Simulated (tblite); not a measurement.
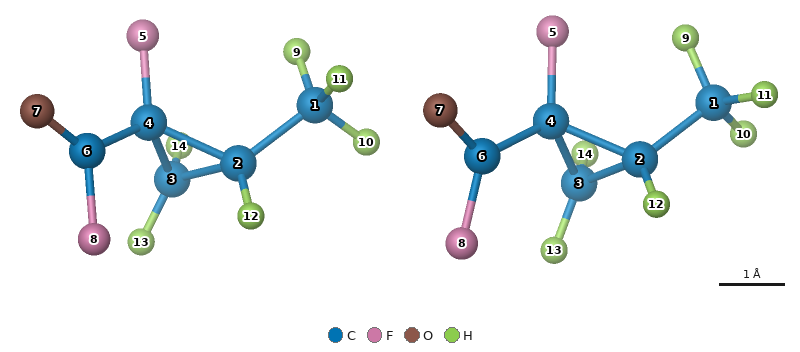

Two geometries of C5H6F2O, drawn at one scale. One is the start of a relaxation, the other its converged end. A ball-and-stick model, seen from a free direction.

The calculation used tblite, GFN2-xTB geometry optimisation, gas phase. 

Q: Which one is relaxed?

A: The left one is the relaxed one. The largest moves after the best rigid fit, 0.60 Å, are those of F8 and H10. Largest moves by element: H 0.60 Å, F 0.60 Å, C 0.18 Å, O 0.05 Å. Among the contacts that change: C6–O7 1.234 → 1.178 Å, C4–F5 1.397 → 1.364 Å, C1–H10 1.118 → 1.088 Å, C2–C4 1.494 → 1.522 Å. Among the angles between lasting bonds that change: C4–C6–F8 121.3° → 109.8°, C1–C2–C3 112.3° → 120.8°, C3–C4–C6 113.5° → 121.8°. Among other motions, torsion angles change about C1–C2 by about 35°. Over 81 geometry steps the energy falls by 70.9 kJ/mol. The run took 0.37 s on 1 thread of Intel(R) Xeon(R) Platinum 8488C, with other jobs on the host.
